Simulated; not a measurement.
**MoS: single-point calculation**

- system: MoS (8 atoms in the cell)
- method: DFT r2SCAN+U, scalar-relativistic, plane waves, PAW, Ueff = 4.38 eV on Mo d

The structure was built on a prototype by a generator; it need not be a known phase. The run did not end well. It belongs to a series of runs on one base structure; here: antiferromagnetic, doubled cell, propagation vector (0, 1/2, 0).

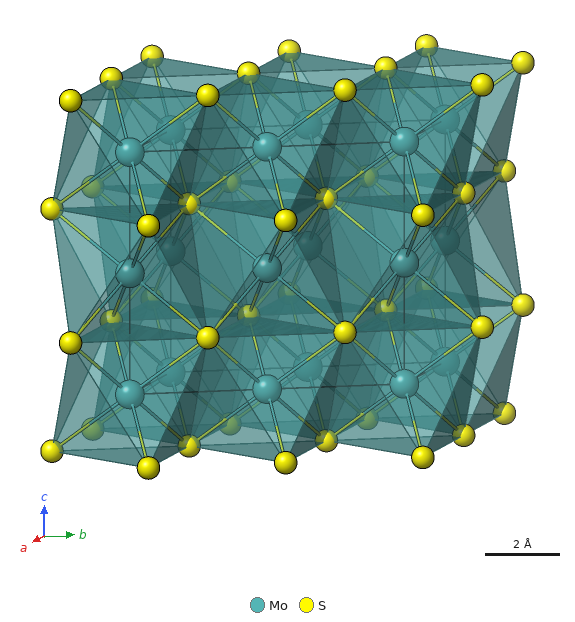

The structure (polyhedral view of the cell of the calculation, seen slightly off an axis; polyhedra are completed across the faces of the cell). An atom can appear more than once, as a periodic image.

**Input**
```yaml
crystal:
  lattice:
    - [3.8118696859, 0.0, 0.0]
    - [-3.8118696859, 6.6023519677, 0.0]
    - [0.0, 0.0, 6.6429060378]
  atoms:
    - { symbol: Mo, position: [1.0, 0.0, 0.0], spin: 2.0 }
    - { symbol: Mo, position: [1.0, 1.0, 0.5], spin: 2.0 }
    - { symbol: S, position: [0.3333333333, 0.3333333333, 0.25] }
    - { symbol: S, position: [0.6666666667, 0.1666666667, 0.75] }
    - { symbol: Mo, position: [1.0, 0.5, 0.0], spin: -2.0 }
    - { symbol: Mo, position: [1.0, 0.5, 0.5], spin: -2.0 }
    - { symbol: S, position: [0.3333333333, 0.8333333333, 0.25] }
    - { symbol: S, position: [0.6666666667, 0.6666666667, 0.75] }
basis:
  ecutwfc: 500
kpoints:
  mp_grid: { grid: [12, 6, 6] }
hamiltonian:
  xc: r2scan
  hubbard: { sites: [{ species: Mo, l: d, u_eff: 4.38 }] }
scf:
  occupations: { method: gaussian, width: 0.1 }
output:
  forces: true
  stress: true
  eigenvalues: true
  populations: true
magnetization:
  spin_polarized: true
```

Run as:
```bash
dft run input.yaml --threads 1 --pin off --max-ram 2560MiB --backend cpu --events-out ev --progress --plain --runs-dir out
```

**Log**
```
Mo: projections on atomic orbitals take those of the free atom [Ar 3d10] 4s2 4p6 4d5 5s1, of charge +0.00 (hamiltonian.pseudopotentials.projection_atoms); the dataset's partial waves leave at most 6.0e-6 of an orbital's norm unspanned inside its sphere
S: projections on atomic orbitals take those of the free atom [Ne] 3s2 3p4, of charge +0.00 (hamiltonian.pseudopotentials.projection_atoms); the dataset's partial waves leave at most 1.6e-7 of an orbital's norm unspanned inside its sphere
Engine: dft, x86_64-unknown-linux-gnu
Pseudopotentials: kind: paw
Pseudopotential: Mo, paw, valence charge 14, recommended cutoff 500 eV (meta_gga), Mo.paw
Pseudopotential: S, paw, valence charge 6, recommended cutoff 500 eV (meta_gga), S.paw
Functional definition: r2SCAN
  parameter k0 = 0.174
  parameter k1 = 0.065
  parameter a1 = 4.9479
  exchange = r2scan_x(k0 = k0, k1 = k1, a1 = a1)
  correlation = r2scan_c
Crystal: 8 atoms, lattice volume = 167.184 Å³
Basis set: ecut = 500 eV, 4197 PW (Γ), exchange–correlation on 120×240×200 points (64 copies of the dense FFT grid, shifted against one another)
Bands: 53, of which v1, the nominal top of the filled ones, is band 40 counted from 1 (39 counted from 0)
Symmetry: 8 space group operations
Space group: Pmma (ITA 51), of the structure as read, at distance tolerance 5.5e-5 Å
Magnetic group: BNS 51.301 (UNI 399), of the structure as read, at distance tolerance 5.5e-5 Å
k-points: 100 of 432
Non-local potential: Mo, projectors of the file, l = 0: 3, l = 1: 2, l = 2: 2, l = 3: 1
Non-local potential: S, projectors of the file, l = 0: 2, l = 1: 2, l = 2: 2
PAW form: soft (Blöchl's): semilocal exchange-correlation on the pseudo side does not see the compensation charge
PAW frozen core: Mo, regenerated for the run's functional (the file was generated under x = pbe(κ = 0.804, μ = 0.2195149727645171), c = pbe(β = 0.06672455060314922))
PAW frozen core: S, regenerated for the run's functional (the file was generated under x = pbe(κ = 0.804, μ = 0.2195149727645171), c = pbe(β = 0.06672455060314922))
PAW one-centre angular grid: Mo, 590 points (default); XC on 160 Gauss nodes
PAW one-centre angular grid: S, 302 points (default); XC on 160 Gauss nodes
Initial density: superposition of atomic densities (chi_scale 0.1, normalization cell)
Starting moments: Σ|m| = 8 μB on 4 of 8 sites
Starting magnetic order: antiferromagnet; a translation exchanges its spin sublattices: spin-degenerate at every k-point
Initial wavefunctions: pseudopotential atomic-orbital guess
Functional: x = r2scan, c = r2scan; τ floored in thin density (d = 2e-4 eV/Å³)
SCF iter   1: F=—  HF=-23476.335728 eV  |F-HF|=—  |Δ(HF+E_count)|=         —  Δρ=4.21e-2 (↑4.21e-2 ↓4.21e-2)  dr2=9.75e0  dr2_τ=3.41e-1  dr2_m=1.53e0  M=0.000 μB ∫|m|=12.778 μB  β_m=1.00  ethr=3.10e-3  ⟨swp⟩=6.4  Hψ=18991  notcnv=0
preconditioner: auto → Kerker (q_TF=auto, 2.413 Å⁻¹)  [metal: Δε(μ)=0.012 eV  Ē_g=7.883 eV  σ=0.100 eV  W_gap=0.07  n_scr=38 (ndim 8)  ℏωp=19.9 eV  f_vac=0.000  D(μ)=5.30/eV (n_scr^D=38)]
spin=Collinear: Kerker preconditioning applied to the charge; magnetization (m = ρ↑ − ρ↓) channel mixes plain (no charge-response kernel on spin).
SCF iter   2: F=—  HF=-23480.624509 eV  |F-HF|=—  |Δ(HF+E_count)|=    4.29e0  Δρ=2.17e-2 (↑2.17e-2 ↓2.17e-2)  dr2=3.53e0  dr2_τ=4.27e-2  dr2_m=2.64e-1  M=0.000 μB ∫|m|=14.890 μB  β_m=1.00  ethr=3.10e-3  ⟨swp⟩=2.8  Hψ=10953  notcnv=0  defer=489  κ⁻¹=1.0e0(r=1)
SCF iter   3: F=—  HF=-23481.372488 eV  |F-HF|=—  |Δ(HF+E_count)|=   7.48e-1  Δρ=9.32e-3 (↑9.32e-3 ↓9.32e-3)  dr2=2.72e-1  dr2_τ=3.13e-2  dr2_m=6.21e-2  M=0.000 μB ∫|m|=15.702 μB  β_m=1.00  ethr=3.10e-3  ⟨swp⟩=2.2  Hψ=8936  notcnv=0  defer=538  κ⁻¹=1.7e-2(r=2)
SCF iter   4: F=—  HF=-23482.097681 eV  |F-HF|=—  |Δ(HF+E_count)|=   7.25e-1  Δρ=5.00e-3 (↑5.00e-3 ↓5.00e-3)  dr2=8.84e-2  dr2_τ=4.08e-3  dr2_m=9.13e-3  M=0.000 μB ∫|m|=16.024 μB  β_m=1.00  ethr=3.40e-4  ⟨swp⟩=2.2  Hψ=8778  notcnv=0  defer=553  κ⁻¹=2.8e-3(r=3)
SCF iter   5: F=—  HF=-23482.500833 eV  |F-HF|=—  |Δ(HF+E_count)|=   4.03e-1  Δρ=1.42e-3 (↑1.42e-3 ↓1.42e-3)  dr2=4.34e-3  dr2_τ=7.10e-4  dr2_m=1.51e-3  M=0.000 μB ∫|m|=16.153 μB  β_m=0.30  ethr=1.11e-4  ⟨swp⟩=2.5  Hψ=9240  notcnv=0  defer=559
Mixer restart at iter 5: flushing history
spin-set hold released at iteration 5 (site moments contracting): the magnetisation degrees of freedom join the quasi-Newton model from the next iteration; the mixer history was flushed
SCF iter   6: F=—  HF=-23482.730180 eV  |F-HF|=—  |Δ(HF+E_count)|=   2.29e-1  Δρ=1.72e-3 (↑1.72e-3 ↓1.72e-3)  dr2=5.17e-3  dr2_τ=1.29e-4  dr2_m=2.73e-3  M=0.000 μB ∫|m|=16.225 μB  β_m=0.30  ethr=5.42e-6  ⟨swp⟩=2.0  Hψ=8804  notcnv=0  defer=559  κ⁻¹=1.0e0(r=1)
SCF iter   7: F=—  HF=-23483.001643 eV  |F-HF|=—  |Δ(HF+E_count)|=   2.71e-1  Δρ=2.42e-3 (↑2.42e-3 ↓2.42e-3)  dr2=9.00e-3  dr2_τ=9.04e-5  dr2_m=5.26e-3  M=0.000 μB ∫|m|=16.396 μB  β_m=0.30  ethr=5.42e-6  ⟨swp⟩=3.0  Hψ=11089  notcnv=0  defer=544  κ⁻¹=4.0e-3(r=2)
SCF iter   8: F=—  HF=-23483.023226 eV  |F-HF|=—  |Δ(HF+E_count)|=   2.16e-2  Δρ=1.88e-3 (↑1.88e-3 ↓1.88e-3)  dr2=6.14e-3  dr2_τ=5.61e-5  dr2_m=2.92e-3  M=0.000 μB ∫|m|=16.409 μB  β_m=0.30  ethr=5.42e-6  ⟨swp⟩=2.1  Hψ=9779  notcnv=0  defer=525  κ⁻¹=2.6e-3(r=3)
SCF iter   9: F=—  HF=-23483.047821 eV  |F-HF|=—  |Δ(HF+E_count)|=   2.46e-2  Δρ=1.05e-3 (↑1.05e-3 ↓1.05e-3)  dr2=2.45e-3  dr2_τ=2.26e-5  dr2_m=1.10e-3  M=0.000 μB ∫|m|=16.406 μB  β_m=0.30  ethr=5.42e-6  ⟨swp⟩=2.0  Hψ=8839  notcnv=0  defer=525  κ⁻¹=6.5e-4(r=4)
SCF iter  10: F=—  HF=-23483.050259 eV  |F-HF|=—  |Δ(HF+E_count)|=   2.44e-3  Δρ=6.52e-4 (↑6.52e-4 ↓6.52e-4)  dr2=9.30e-4  dr2_τ=2.35e-5  dr2_m=3.35e-4  M=0.000 μB ∫|m|=16.369 μB  β_m=0.30  ethr=3.06e-6  ⟨swp⟩=2.0  Hψ=8742  notcnv=0  defer=533  κ⁻¹=2.3e-4(r=5)
SCF iter  11: F=—  HF=-23483.054456 eV  |F-HF|=—  |Δ(HF+E_count)|=   4.20e-3  Δρ=3.43e-4 (↑3.43e-4 ↓3.43e-4)  dr2=2.62e-4  dr2_τ=4.80e-6  dr2_m=1.08e-4  M=0.000 μB ∫|m|=16.328 μB  β_m=0.30  ethr=1.16e-6  ⟨swp⟩=2.3  Hψ=8817  notcnv=0  defer=533  κ⁻¹=9.8e-5(r=6)
SCF iter  12: F=—  HF=-23483.055489 eV  |F-HF|=—  |Δ(HF+E_count)|=   1.03e-3  Δρ=2.57e-4 (↑2.57e-4 ↓2.57e-4)  dr2=1.32e-4  dr2_τ=2.65e-6  dr2_m=6.72e-5  M=0.000 μB ∫|m|=16.298 μB  β_m=0.30  ethr=3.27e-7  ⟨swp⟩=2.5  Hψ=9088  notcnv=0  defer=538  κ⁻¹=4.5e-5(r=7)
SCF iter  13: F=—  HF=-23483.056004 eV  |F-HF|=—  |Δ(HF+E_count)|=   5.15e-4  Δρ=6.11e-5 (↑6.11e-5 ↓6.11e-5)  dr2=1.26e-5  dr2_τ=3.83e-7  dr2_m=2.11e-6  M=0.000 μB ∫|m|=16.255 μB  β_m=0.30  ethr=1.65e-7  ⟨swp⟩=2.8  Hψ=9945  notcnv=0  defer=546  κ⁻¹=3.2e-6(r=8)
SCF iter  14: F=—  HF=-23483.056002 eV  |F-HF|=—  |Δ(HF+E_count)|=   2.24e-6  Δρ=5.09e-5 (↑5.09e-5 ↓5.09e-5)  dr2=8.60e-6  dr2_τ=2.25e-7  dr2_m=1.97e-6  M=0.000 μB ∫|m|=16.258 μB  β_m=0.30  ethr=1.58e-8  ⟨swp⟩=2.0  Hψ=9227  notcnv=0  defer=570  κ⁻¹=2.0e-6(r=8)
SCF iter  15: F=—  HF=-23483.056030 eV  |F-HF|=—  |Δ(HF+E_count)|=   2.84e-5  Δρ=1.19e-5 (↑1.19e-5 ↓1.19e-5)  dr2=5.47e-7  dr2_τ=8.10e-9  dr2_m=9.54e-8  M=0.000 μB ∫|m|=16.248 μB  β_m=0.30  ethr=1.08e-8  ⟨swp⟩=3.1  Hψ=10219  notcnv=0  defer=570  κ⁻¹=5.7e-6(r=8)
SCF iter  16: F=—  HF=-23483.056030 eV  |F-HF|=—  |Δ(HF+E_count)|=   1.44e-7  Δρ=1.02e-5 (↑1.02e-5 ↓1.02e-5)  dr2=2.55e-7  dr2_τ=7.24e-9  dr2_m=7.87e-8  M=0.000 μB ∫|m|=16.248 μB  β_m=0.30  ethr=6.84e-10  ⟨swp⟩=2.5  Hψ=7017  notcnv=0  defer=570  κ⁻¹=3.1e-6(r=8)
SCF iter  17: F=-23483.056031 eV  HF=-23483.056031 eV  |F-HF|=1.49e-8  |Δ(HF+E_count)|=   7.03e-7  Δρ=2.57e-6 (↑2.57e-6 ↓2.57e-6)  dr2=2.15e-8  dr2_τ=3.87e-10  dr2_m=3.57e-9  M=0.000 μB ∫|m|=16.250 μB  ethr=1.25e-10  ⟨swp⟩=11.3  Hψ=28124  notcnv=0
SCF 1 converged in 17 iterations: F = -23483.056031 eV  dr2 = 2.15e-8
  greatest PAW one-centre occupation: 1.002 electrons in one spin orbital (limit 2), on the Mo atom at site 5 (counted from 0), in its partial waves of l = 1
Symmetry: 4 space group operations
k-points: 152 of 432
Initial density: read from a saved state, or passed on in memory by an earlier SCF of this step, an earlier step, the calling program or the single point that the run made first
Starting moments: Σ|m| = 8 μB on 4 of 8 sites; this step starts from the density that it was given
Initial wavefunctions: those read from a saved state, or passed on in memory by an earlier step or the calling program
the translation (0, 0.5, 0) carries every atom to within crystal.symmetry.tolerance of an atom of its element with the starting moment reversed, but both spin channels are solved: the run starts from a saved state that isn't shown to keep it, or this solve from the single point that its walk made first
iter 1 solved again at ethr=2.69e-11 eV; its pass at ethr=1.25e-6 eV (dr2=2.15e-8 eV) is discarded
SCF iter   1: F=-23483.056031 eV  HF=-23483.056031 eV  |F-HF|=1.49e-8  |Δ(HF+E_count)|=         —  Δρ=2.57e-6 (↑2.57e-6 ↓2.57e-6)  dr2=2.15e-8  dr2_τ=3.87e-10  dr2_m=3.57e-9  M=-0.000 μB ∫|m|=16.250 μB  ethr=2.69e-11  ⟨swp⟩=4.9  Hψ=61214  notcnv=0
preconditioner: auto → Kerker (q_TF=auto, 2.413 Å⁻¹)  [metal: Δε(μ)=0.022 eV  Ē_g=9.009 eV  σ=0.100 eV  W_gap=0.12  n_scr=38 (ndim 8)  ℏωp=19.9 eV  f_vac=0.000  D(μ)=2.55/eV (n_scr^D=10)]
spin=Collinear: Kerker preconditioning applied to the charge; magnetization (m = ρ↑ − ρ↓) channel mixes plain (no charge-response kernel on spin).
```

**What the run reported**

```json
{"quantity": "outcome", "value": "stopped at the time limit"}
{"quantity": "space group (tolerance 0.01 Å)", "value": "P6₃/mmc (194)"}
{"quantity": "hardware", "value": "1 thread of Intel Xeon @ 2.50GHz (Skylake/Cascade Lake), 189 GiB of memory available, shared host"}
{"quantity": "wall time", "value": "10 min"}
{"quantity": "peak memory", "value": "2.4 GiB"}
```

**Diagnosis**

The run was cut off by its time limit, so the output is incomplete. The electronic state found may not be the lowest one.
